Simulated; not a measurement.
**Tl: geometry relaxation (part 1 of 2)**

System: Tl (2 atoms in the cell).
Method: DFT, PBE, PAW with the program's default frozen-core files, scalar-relativistic, no spin polarisation.

The structure was built on a prototype by a generator; it need not be a known phase. It belongs to a series of runs on one base structure; here: hcp relaxed, PAW files. Figures and captions count atoms from 1; the log counts them from 0 in places.

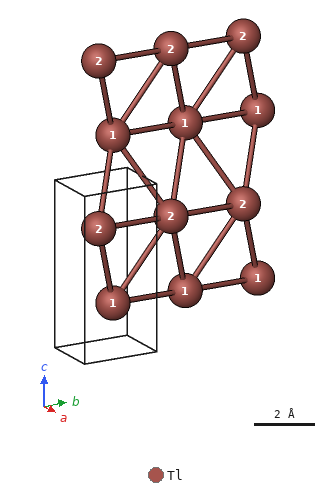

The starting structure (ball-and-stick view of the cell of the calculation, repeated 1 × 3 × 2, seen slightly off an axis; atoms are numbered from 1 in the order of the input).

### The input
```yaml
crystal:
  lattice:
    - [3.554050549, 0.0, 0.0]
    - [-1.7770252745, 3.0778980618, 0.0]
    - [0.0, 0.0, 5.7575618894]
  atoms:
    - { symbol: Tl, position: [0.3333333333, 0.6666666667, 0.25] }
    - { symbol: Tl, position: [0.6666666667, 0.3333333333, 0.75] }
kpoints:
  mp_grid: { grid: [13, 13, 7] }
scf:
  occupations: { method: fermi_dirac, width: 0.05 }
hamiltonian:
  xc: pbe
  pseudopotentials: { kind: paw }
output:
  forces: true
  stress: true
relax:
  f_tol: 0.005
  max_steps: 40
  cell: {}
```

Machine: 1 thread of Arm Neoverse V1, 24 GiB of memory available, shared host.

Launch command:
```bash
dft run input.yaml --threads 1 --pin off --max-ram 3072MiB --backend cpu --events-out ev --progress --plain --runs-dir out
```

### Log
```
Engine: dft, aarch64-unknown-linux-gnu
Pseudopotentials: kind: paw
Pseudopotential: Tl, paw, valence charge 13, recommended cutoff 420 eV (normal), Tl.paw
Functional definition: PBE
  parameter kappa = 0.804
  parameter beta = 0.06672455060314922
  exchange = pbe_x(kappa = kappa, mu = beta*pi^2/3)
  correlation = pbe_c(beta = beta)
Crystal: 2 atoms, lattice volume = 62.982 Å³
Basis set: ecut = 420 eV, 1237 PW (Γ), exchange–correlation on 48×48×80 points (8 copies of the dense FFT grid, shifted against one another)
Bands: 17, of which v1, the nominal top of the filled ones, is band 13 counted from 1 (12 counted from 0)
Symmetry: 24 space group operations
Space group: P63/mmc (ITA 194), of the structure as read, at distance tolerance 4.0e-5 Å
k-points: 84 of 1183
Non-local potential: Tl, projectors of the file, l = 0: 2, l = 1: 2, l = 2: 2, l = 3: 1
PAW form: soft (Blöchl's): semilocal exchange-correlation on the pseudo side does not see the compensation charge
PAW one-centre angular grid: Tl, 590 points (default); XC on 64 Gauss nodes
Initial density: superposition of atomic densities (neutral atoms: chi_scale 0, normalization atom), corrected by the library's trained network
Initial wavefunctions: pseudopotential atomic-orbital guess
Functional: x = pbe(κ = 0.804, μ = 0.2195149727645171), c = pbe(β = 0.06672455060314922)
SCF iter   1: F=—  HF=-22888.305275 eV  |F-HF|=—  |Δ(HF+E_count)|=         —  Δρ=5.61e-4  dr2=1.79e-4  ethr=1.77e-3  ⟨swp⟩=6.1  Hψ=7031  notcnv=0
preconditioner: auto → Kerker (q_TF=auto, 2.354 Å⁻¹)  [metal: Δε(μ)=0.053 eV  Ē_g=13.386 eV  σ=0.050 eV  W_gap=0.25  n_scr=22 (ndim 8)  ℏωp=23.9 eV  f_vac=0.000  D(μ)=0.88/eV (n_scr^D=2)]
SCF iter   2: F=—  HF=-22888.303622 eV  |F-HF|=—  |Δ(HF+E_count)|=   1.65e-3  Δρ=3.09e-4  dr2=5.58e-5  ethr=6.88e-7  ⟨swp⟩=2.5  Hψ=3237  notcnv=0
SCF iter   3: F=—  HF=-22888.303656 eV  |F-HF|=—  |Δ(HF+E_count)|=   3.38e-5  Δρ=1.46e-4  dr2=1.71e-5  ethr=2.15e-7  ⟨swp⟩=1.9  Hψ=1583  notcnv=0
SCF iter   4: F=—  HF=-22888.303661 eV  |F-HF|=—  |Δ(HF+E_count)|=   4.91e-6  Δρ=3.69e-5  dr2=7.50e-7  ethr=6.57e-8  ⟨swp⟩=2.0  Hψ=1673  notcnv=0
iter 5 did not close the SCF: its close was put off for the readings that it lacked (scf_convergence_deferred on its scf_iter line)
SCF iter   5: F=-22888.303662 eV  HF=-22888.303662 eV  |F-HF|=6.26e-9  |Δ(HF+E_count)|=   6.06e-7  Δρ=9.19e-6  dr2=4.57e-8  ethr=2.88e-9  ⟨swp⟩=2.0  Hψ=2519  notcnv=0
SCF iter   6: F=-22888.303662 eV  HF=-22888.303662 eV  |F-HF|=1.26e-9  |Δ(HF+E_count)|=   9.18e-9  Δρ=2.23e-6  dr2=2.92e-9  ethr=1.76e-10  ⟨swp⟩=2.0  Hψ=4734  notcnv=0
SCF 1 converged in 6 iterations: F = -22888.303662 eV  dr2 = 2.92e-9
  greatest PAW one-centre occupation: 0.963 electrons in one spin orbital (limit 2), on the Tl atom at site 1 (counted from 0), in its partial waves of l = 2
relax step   1: F+E_penalty+E_count = -22888.30366167 eV  Δ(F+E_penalty+E_count) = +0.000e0 eV  max|allowed force component| = 5.089e-17 eV/Å  Δτ_max = 0.0000 Å  P = -0.112 GPa  Ω = 62.982 Å³  (6 SCF iters, dr2 threshold 1.00e-7 eV, accepted)
Crystal: 2 atoms, lattice volume = 62.800 Å³
Basis set: ecut = 420 eV, 1225 PW (Γ), exchange–correlation on 48×48×80 points (8 copies of the dense FFT grid, shifted against one another)
Initial density: handed on by an earlier stage of this run
Initial wavefunctions: those handed on with the density
iter 1 solved again at ethr=2.40e-7 eV; its pass at ethr=3.10e-3 eV (dr2=6.23e-5 eV) is discarded
SCF iter   1: F=—  HF=-22888.307717 eV  |F-HF|=—  |Δ(HF+E_count)|=         —  Δρ=2.07e-4  dr2=4.14e-5  ethr=2.40e-7  ⟨swp⟩=2.5  Hψ=9533  notcnv=0
preconditioner: auto → Kerker (q_TF=auto, 2.355 Å⁻¹)  [metal: Δε(μ)=0.089 eV  Ē_g=13.394 eV  σ=0.050 eV  W_gap=0.40  n_scr=22 (ndim 8)  ℏωp=23.9 eV  f_vac=0.000  D(μ)=0.80/eV (n_scr^D=2)]
SCF iter   2: F=—  HF=-22888.307712 eV  |F-HF|=—  |Δ(HF+E_count)|=   4.38e-6  Δρ=1.47e-4  dr2=2.21e-5  ethr=1.59e-7  ⟨swp⟩=1.0  Hψ=1428  notcnv=0
SCF iter   3: F=—  HF=-22888.307712 eV  |F-HF|=—  |Δ(HF+E_count)|=   7.06e-7  Δρ=3.71e-5  dr2=1.59e-6  ethr=8.50e-8  ⟨swp⟩=1.0  Hψ=1428  notcnv=0
SCF iter   4: F=-22888.307712 eV  HF=-22888.307712 eV  |F-HF|=1.14e-8  |Δ(HF+E_count)|=   8.79e-8  Δρ=5.88e-6  dr2=1.43e-8  ethr=7.69e-10  ⟨swp⟩=2.4  Hψ=5424  notcnv=0
SCF 2 converged in 4 iterations: F = -22888.307712 eV  dr2 = 1.43e-8
relax step   2: F+E_penalty+E_count = -22888.30771163 eV  Δ(F+E_penalty+E_count) = -4.050e-3 eV  max|allowed force component| = 2.429e-17 eV/Å  Δτ_max = 0.0000 Å  P = -0.027 GPa  Ω = 62.800 Å³  energy of the carried Pulay correction = +4.766e-5 eV  (4 SCF iters, dr2 threshold 2.00e-7 eV, accepted)
Crystal: 2 atoms, lattice volume = 62.931 Å³
Basis set: ecut = 420 eV, 1207 PW (Γ), exchange–correlation on 48×48×80 points (8 copies of the dense FFT grid, shifted against one another)
iter 1 solved again at ethr=4.07e-6 eV; its pass at ethr=3.10e-3 eV (dr2=1.06e-3 eV) is discarded
SCF iter   1: F=—  HF=-22888.306656 eV  |F-HF|=—  |Δ(HF+E_count)|=         —  Δρ=1.09e-3  dr2=1.10e-3  ethr=4.07e-6  ⟨swp⟩=2.0  Hψ=10099  notcnv=0
preconditioner: auto → Kerker (q_TF=auto, 2.355 Å⁻¹)  [metal: Δε(μ)=0.105 eV  Ē_g=13.371 eV  σ=0.050 eV  W_gap=0.47  n_scr=22 (ndim 8)  ℏωp=23.9 eV  f_vac=0.000  D(μ)=0.56/eV (n_scr^D=2)]
SCF iter   2: F=—  HF=-22888.306649 eV  |F-HF|=—  |Δ(HF+E_count)|=   6.79e-6  Δρ=7.76e-4  dr2=5.95e-4  ethr=4.07e-6  ⟨swp⟩=1.0  Hψ=1428  notcnv=0
SCF iter   3: F=—  HF=-22888.306636 eV  |F-HF|=—  |Δ(HF+E_count)|=   1.28e-5  Δρ=1.97e-4  dr2=4.35e-5  ethr=2.29e-6  ⟨swp⟩=1.0  Hψ=1428  notcnv=0
SCF iter   4: F=—  HF=-22888.306640 eV  |F-HF|=—  |Δ(HF+E_count)|=   4.13e-6  Δρ=1.89e-5  dr2=2.46e-7  ethr=1.67e-7  ⟨swp⟩=2.6  Hψ=2296  notcnv=0
SCF iter   5: F=-22888.306641 eV  HF=-22888.306641 eV  |F-HF|=1.95e-8  |Δ(HF+E_count)|=   2.42e-7  Δρ=7.45e-6  dr2=5.40e-8  ethr=7.69e-10  ⟨swp⟩=4.0  Hψ=4381  notcnv=0
SCF 3 converged in 5 iterations: F = -22888.306641 eV  dr2 = 5.40e-8
relax step   3: F+E_penalty+E_count = -22888.30664057 eV  Δ(F+E_penalty+E_count) = +1.071e-3 eV  max|allowed force component| = 2.544e-17 eV/Å  Δτ_max = 0.0000 Å  P = +0.191 GPa  Ω = 62.931 Å³  energy of the carried Pulay correction = +8.949e-6 eV  (5 SCF iters, dr2 threshold 2.00e-7 eV, rejected (line search))
Crystal: 2 atoms, lattice volume = 63.068 Å³
Basis set: ecut = 420 eV, 1231 PW (Γ), exchange–correlation on 48×48×80 points (8 copies of the dense FFT grid, shifted against one another)
iter 1 solved again at ethr=1.06e-6 eV; its pass at ethr=3.10e-3 eV (dr2=2.76e-4 eV) is discarded
SCF iter   1: F=—  HF=-22888.313737 eV  |F-HF|=—  |Δ(HF+E_count)|=         —  Δρ=6.06e-4  dr2=3.32e-4  ethr=1.06e-6  ⟨swp⟩=2.0  Hψ=10000  notcnv=0
preconditioner: auto → Kerker (q_TF=auto, 2.354 Å⁻¹)  [metal: Δε(μ)=0.039 eV  Ē_g=13.374 eV  σ=0.050 eV  W_gap=0.19  n_scr=22 (ndim 8)  ℏωp=23.8 eV  f_vac=0.000  D(μ)=0.75/eV (n_scr^D=2)]
SCF iter   2: F=—  HF=-22888.313730 eV  |F-HF|=—  |Δ(HF+E_count)|=   7.65e-6  Δρ=4.19e-4  dr2=1.73e-4  ethr=1.06e-6  ⟨swp⟩=1.0  Hψ=1428  notcnv=0
SCF iter   3: F=—  HF=-22888.313726 eV  |F-HF|=—  |Δ(HF+E_count)|=   3.79e-6  Δρ=9.61e-5  dr2=1.03e-5  ethr=6.66e-7  ⟨swp⟩=1.0  Hψ=1432  notcnv=0
SCF iter   4: F=—  HF=-22888.313721 eV  |F-HF|=—  |Δ(HF+E_count)|=   4.33e-6  Δρ=2.49e-5  dr2=2.65e-7  ethr=3.94e-8  ⟨swp⟩=1.5  Hψ=1556  notcnv=0
SCF iter   5: F=—  HF=-22888.313721 eV  |F-HF|=—  |Δ(HF+E_count)|=   2.37e-7  Δρ=5.91e-6  dr2=2.04e-8  ethr=1.02e-9  ⟨swp⟩=2.0  Hψ=2512  notcnv=0
SCF iter   6: F=—  HF=-22888.313721 eV  |F-HF|=—  |Δ(HF+E_count)|=   6.50e-9  Δρ=1.71e-6  dr2=2.58e-9  ethr=7.86e-11  ⟨swp⟩=3.0  Hψ=2537  notcnv=0
SCF iter   7: F=—  HF=-22888.313721 eV  |F-HF|=—  |Δ(HF+E_count)|=  3.31e-10  Δρ=5.58e-7  dr2=2.78e-10  ethr=9.91e-12  ⟨swp⟩=2.2  Hψ=2426  notcnv=0
SCF iter   8: F=-22888.313721 eV  HF=-22888.313721 eV  |F-HF|=1.09e-11  |Δ(HF+E_count)|=  2.18e-11  Δρ=1.22e-7  dr2=7.49e-12  ethr=1.00e-12  ⟨swp⟩=3.1  Hψ=6483  notcnv=0
SCF 4 converged in 8 iterations: F = -22888.313721 eV  dr2 = 7.49e-12
relax step   4: F+E_penalty+E_count = -22888.31372116 eV  Δ(F+E_penalty+E_count) = -6.010e-3 eV  max|allowed force component| = 1.619e-17 eV/Å  Δτ_max = 0.0000 Å  P = -0.060 GPa  Ω = 63.068 Å³  energy of the carried Pulay correction = -2.495e-5 eV  (8 SCF iters, accepted)
Crystal: 2 atoms, lattice volume = 62.958 Å³
Basis set: ecut = 420 eV, 1219 PW (Γ), exchange–correlation on 48×48×80 points (8 copies of the dense FFT grid, shifted against one another)
iter 1 solved again at ethr=3.48e-7 eV; its pass at ethr=3.10e-3 eV (dr2=9.04e-5 eV) is discarded
SCF iter   1: F=—  HF=-22888.313890 eV  |F-HF|=—  |Δ(HF+E_count)|=         —  Δρ=1.08e-4  dr2=1.09e-5  ethr=3.48e-7  ⟨swp⟩=3.3  Hψ=9517  notcnv=0
preconditioner: auto → Kerker (q_TF=auto, 2.354 Å⁻¹)  [metal: Δε(μ)=0.040 eV  Ē_g=13.376 eV  σ=0.050 eV  W_gap=0.20  n_scr=22 (ndim 8)  ℏωp=23.9 eV  f_vac=0.000  D(μ)=0.72/eV (n_scr^D=2)]
SCF iter   2: F=—  HF=-22888.313890 eV  |F-HF|=—  |Δ(HF+E_count)|=   2.22e-7  Δρ=7.45e-5  dr2=5.55e-6  ethr=4.20e-8  ⟨swp⟩=1.0  Hψ=1428  notcnv=0
SCF iter   3: F=—  HF=-22888.313890 eV  |F-HF|=—  |Δ(HF+E_count)|=   3.59e-7  Δρ=1.59e-5  dr2=2.79e-7  ethr=2.14e-8  ⟨swp⟩=1.6  Hψ=1849  notcnv=0
SCF iter   4: F=-22888.313890 eV  HF=-22888.313890 eV  |F-HF|=3.13e-9  |Δ(HF+E_count)|=   1.73e-8  Δρ=3.78e-6  dr2=7.28e-9  ethr=3.33e-10  ⟨swp⟩=4.0  Hψ=5026  notcnv=0
SCF 5 converged in 4 iterations: F = -22888.313890 eV  dr2 = 7.28e-9
relax step   5: F+E_penalty+E_count = -22888.31388989 eV  Δ(F+E_penalty+E_count) = -1.687e-4 eV  max|allowed force component| = 1.850e-17 eV/Å  Δτ_max = 0.0000 Å  P = +0.011 GPa  Ω = 62.958 Å³  energy of the carried Pulay correction = +3.650e-6 eV  (4 SCF iters, dr2 threshold 8.66e-8 eV, accepted)
Basis set: ecut = 420 eV, 1219 PW (Γ), exchange–correlation on 50×50×80 points (8 copies of the dense FFT grid, shifted against one another)
Initial wavefunctions: pseudopotential atomic-orbital guess (no wavefunctions were taken with the density)
iter 1 solved again at ethr=5.11e-8 eV; its pass at ethr=3.10e-3 eV (dr2=1.33e-5 eV) is discarded
SCF iter   1: F=—  HF=-22888.313896 eV  |F-HF|=—  |Δ(HF+E_count)|=         —  Δρ=5.90e-5  dr2=2.93e-7  ethr=5.11e-8  ⟨swp⟩=3.0  Hψ=11134  notcnv=0
preconditioner: auto → Kerker (q_TF=auto, 2.354 Å⁻¹)  [metal: Δε(μ)=0.041 eV  Ē_g=13.377 eV  σ=0.050 eV  W_gap=0.20  n_scr=22 (ndim 8)  ℏωp=23.9 eV  f_vac=0.000  D(μ)=0.72/eV (n_scr^D=2)]
SCF iter   2: F=—  HF=-22888.313901 eV  |F-HF|=—  |Δ(HF+E_count)|=   5.65e-6  Δρ=3.14e-5  dr2=8.43e-8  ethr=1.13e-9  ⟨swp⟩=2.5  Hψ=2457  notcnv=0
SCF iter   3: F=—  HF=-22888.313902 eV  |F-HF|=—  |Δ(HF+E_count)|=   4.35e-7  Δρ=8.17e-7  dr2=4.83e-10  ethr=3.24e-10  ⟨swp⟩=2.0  Hψ=2510  notcnv=0
SCF iter   4: F=—  HF=-22888.313902 eV  |F-HF|=—  |Δ(HF+E_count)|=  4.51e-10  Δρ=3.11e-7  dr2=1.12e-10  ethr=1.00e-12  ⟨swp⟩=5.1  Hψ=6166  notcnv=0
SCF iter   5: F=-22888.313902 eV  HF=-22888.313902 eV  |F-HF|=1.09e-11  |Δ(HF+E_count)|=  2.91e-11  Δρ=8.31e-8  dr2=6.04e-12  ethr=1.00e-12  ⟨swp⟩=4.0  Hψ=6473  notcnv=0
SCF 6 converged in 5 iterations: F = -22888.313902 eV  dr2 = 6.04e-12
relax step   6: F+E_penalty+E_count = -22888.31390179 eV  Δ(F+E_penalty+E_count) = -1.190e-5 eV  max|allowed force component| = 1.735e-17 eV/Å  Δτ_max = 0.0000 Å  P = +0.008 GPa  Ω = 62.958 Å³  stress off target by 4.01e-2 GPa  SCF on the basis re-selected at this cell (its energy is not comparable with the rows above)  (5 SCF iters)
```

Timing: the run behind this (2 atoms in its input) took 21 s of wall time on one thread of Arm Neoverse V1. The machine was shared, and the program was a development build.
